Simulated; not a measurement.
**CH$_{7}$AlN$_{2}$: density, localisation and related maps**

Input file:

```
crystal:
  periodic: [false, false, false]
  atoms:
    - {symbol: Al, position_ang: [-0.293431, -0.487001, 0.101295]}
    - {symbol: N, position_ang: [1.271469, 0.224860, -0.965718]}
    - {symbol: N, position_ang: [-0.041024, -2.034709, -0.536869]}
    - {symbol: H, position_ang: [1.376091, -0.742655, -1.321303]}
    - {symbol: C, position_ang: [-1.123374, 0.924235, 1.168330]}
    - {symbol: H, position_ang: [1.105951, 0.863747, -1.734439]}
    - {symbol: H, position_ang: [2.115839, 0.514212, -0.486322]}
    - {symbol: H, position_ang: [-0.533984, -2.901224, -0.383229]}
    - {symbol: H, position_ang: [-1.494766, 1.738435, 0.538134]}
    - {symbol: H, position_ang: [-0.413719, 1.361336, 1.877791]}
    - {symbol: H, position_ang: [-1.969252, 0.538762, 1.742428]}
basis:
  gaussian: {orbitals: def2-TZVPP}
hamiltonian: {xc: pbe0, dispersion: d4}
output: {orbitals: {seedname: orbitals}}
```

Launched as:

```sh
dft run in.yaml --threads 4 --pin off --events-out ev --progress --plain --max-ram 9574MiB
```

The product side of a reaction path; geometry: PBE0-D4/def2-TZVP.

Method: RKS PBE0-D4/def2-TZVPP.

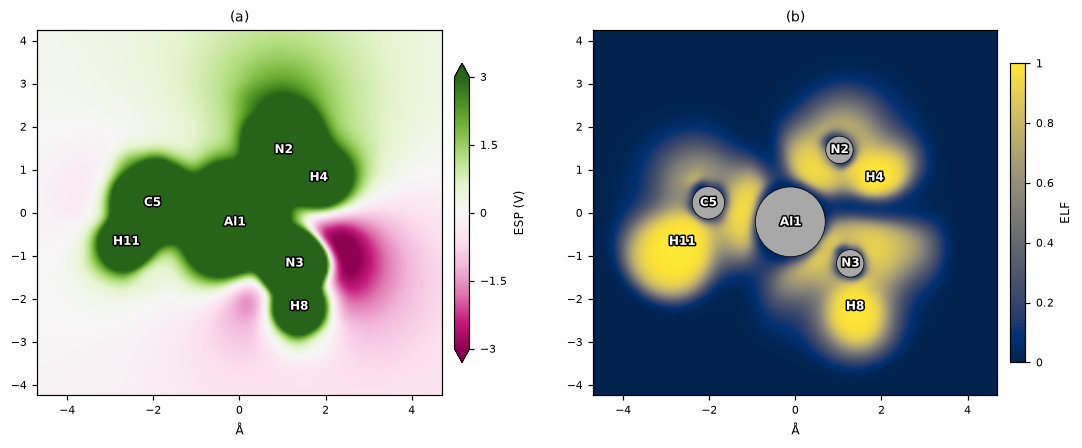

Figure 1. (a) electrostatic potential; (b) ELF on the plane of atoms Al1, N2 and H4. Grey discs cover the atomic cores in the ELF map.

### What do the fields say about this system?

- The section cuts through Al, N, H and C sites.
- Al–N (1.69 Å): the ELF peaks at about 0.85 in the valence shell of N, 0.6 Å from its nucleus, and is about 0.55 at the midpoint.
- C–Al (1.95 Å): the ELF peaks at about 0.95 between the atoms, as expected for a polar covalent bond.
- N–H (1.01 Å): the ELF climbs to about 1 towards the hydrogen, as it does in any bond to H; an ordinary covalent bond to hydrogen.
- C–H (1.09 Å): the ELF climbs to about 1 towards the hydrogen; an ordinary covalent bond to hydrogen.
- The ELF also peaks beside N3, away from the bonds: lone-pair regions.
- In this plane, outside the dense part of the molecule, the potential is most negative (−3.3 V) near N3.

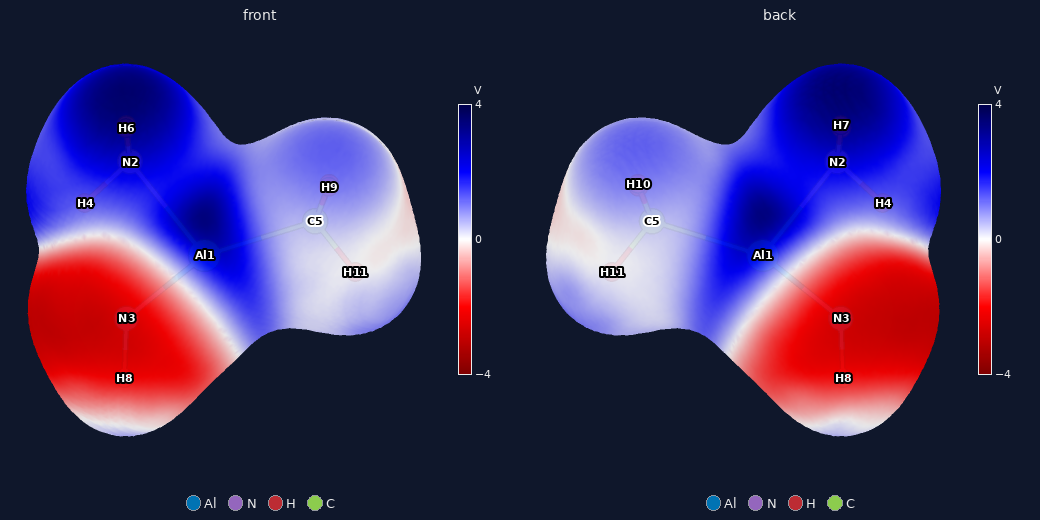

Figure 2. The electrostatic potential painted on the density surface at 0.004 e/bohr³, seen from the front and from behind; red is negative and blue positive.

### Describe the electrostatic potential map.

The most negative region (about −2.8 V, or −65 kcal/mol for a unit charge) lies over N3, the most positive (about +3.5 V, or +81 kcal/mol for a unit charge) over H6 and H7. N3 is a likely acceptor of a hydrogen bond.

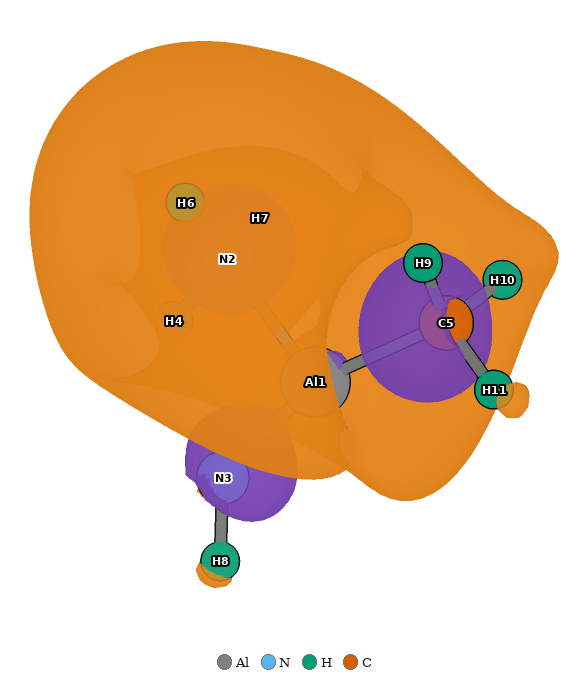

Figure 3. The LUMO at ±0.06 Å⁻³ᐟ² (orange and purple are the two phases), seen at a tilt.

### Where does this orbital lie, and at what energy?

Its weight (Hirshfeld) is mainly on Al1 (about 35 %), H6 (about 15 %), H7 (about 15 %), N2 (about 10 %) and C5 (about 10 %). Its energy is −0.31 eV.

The PBE0-D4/def2-TZVPP run behind this (11 atoms in its input) took 4.3 s on 4 threads of Intel Xeon at 2.5 GHz. The host was shared, and the program was a development build.
